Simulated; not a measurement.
**Cl3H3Si2: density, localisation and related maps**

Input

```
crystal:
  periodic: [false, false, false]
  atoms:
    - { symbol: Si, position_ang: [0.0, 0.0, 0.0] }
    - { symbol: Si, position_ang: [0.0, 0.0, 2.22] }
    - { symbol: H, position_ang: [-1.3148, -0.4067, 2.7074] }
    - { symbol: H, position_ang: [1.0096, -0.9353, 2.7074] }
    - { symbol: H, position_ang: [0.3052, 1.342, 2.7074] }
    - { symbol: Cl, position_ang: [2.0086, 0.0, -0.7093] }
    - { symbol: Cl, position_ang: [-1.0032, 1.7381, -0.7093] }
    - { symbol: Cl, position_ang: [-1.0032, -1.7381, -0.7093] }
basis:
  gaussian: { orbitals: def2-SVP }
hamiltonian:
  xc: b3lyp
  dispersion: d4
relax:
  f_tol: 0.02
  max_steps: 40
output:
  orbitals: {}
```

Launched as:

```sh
dft run input.yaml --threads 4 --pin off --max-ram 5120MiB --backend cpu --events-out ev --progress --plain --runs-dir out
```

The fields are those of the run's last geometry, not of the input's.

All numbers below come from RKS B3LYP-D4/def2-SVP.

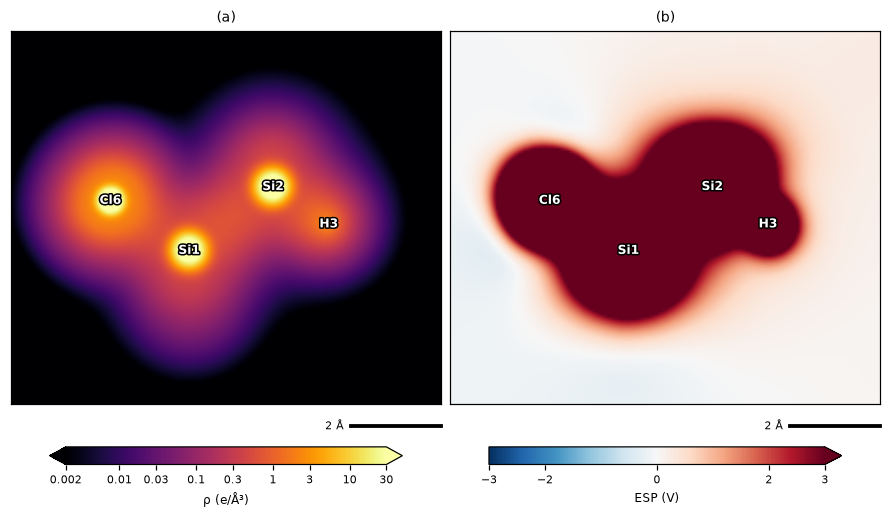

Figure 1. (a) total electron density; (b) molecular electrostatic potential on the plane of atoms Si1, Si2 and H3.

Read the bonding off the picture.

Answer. The section cuts through Si, H and Cl sites.
Si–Cl (2.07 Å): ρ at the midpoint is about 0.85 e/Å³.
Si–Si (2.34 Å): ρ is about 0.67 e/Å³ halfway.
Si–H (1.49 Å): ρ at the midpoint is about 0.77 e/Å³.
In this plane, outside the dense part of the molecule, the potential is most negative (−0.3 V) near Cl6.

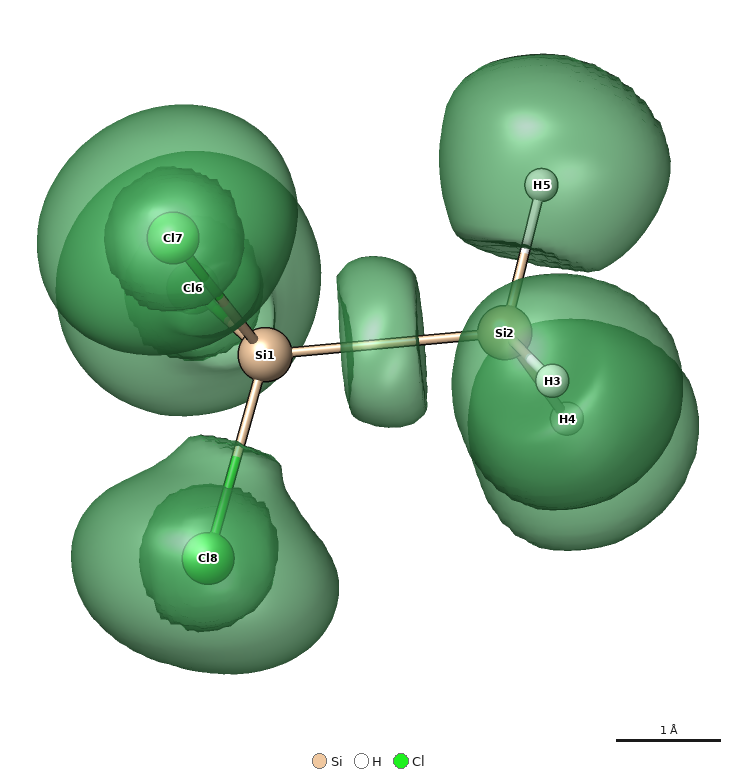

Figure 2. Isosurface of the electron localisation function at 0.75 (green), seen at an oblique angle. Only the valence region is drawn (cores and ρ < 0.01 e/Å³ removed).

What do the ELF domains correspond to?

Answer. At this value the surface marks out one region between bonded Si–Si atoms (shared pairs), three regions around hydrogen nuclei and three regions on Cl in which the atom's valence shell and bonds are merged. Profiles from the grid: Si–Cl (2.07 Å): the ELF peaks at about 0.90 between the atoms: a shared but strongly polarised pair. Si–Si (2.34 Å): the ELF peaks at about 1 between the atoms; a shared electron pair.

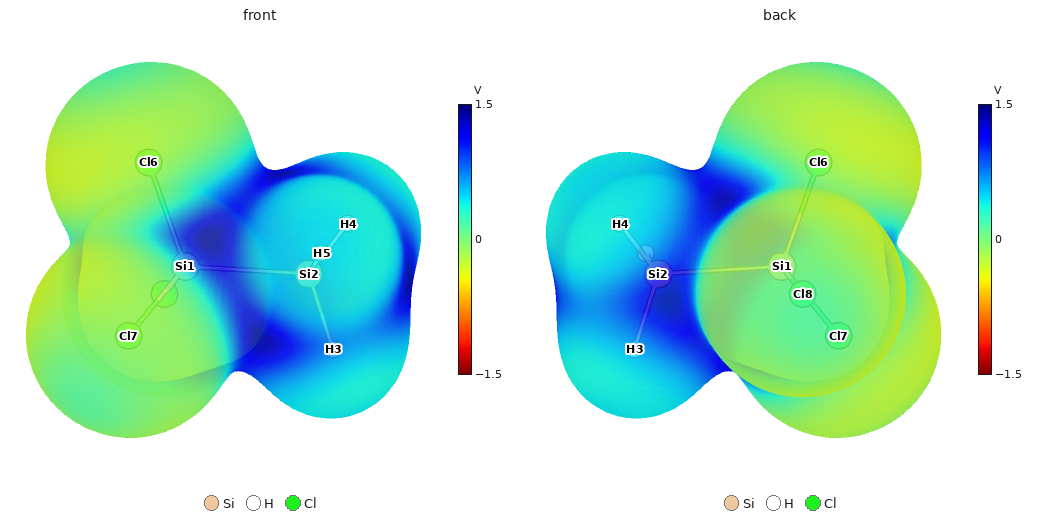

Figure 3. The electrostatic potential painted on the density surface at 0.002 e/bohr³, seen from the front and from behind; red is negative and blue positive.

Which sites attract a positive test charge, and which a negative one?

Answer. A positive charge is drawn to the negative regions and a negative charge to the positive ones. The most negative region (about −0.3 V) lies over Cl6, Cl7 and Cl8, the most positive (about +1.4 V) over Si1 and Si2.

Run time: the B3LYP-D4/def2-SVP relaxation behind this (8 atoms in its input) took 12 s (wall time) on 4 threads of Arm Neoverse V2, with a peak memory of 0.26 GiB. The host was shared with other jobs. The program was a development build.
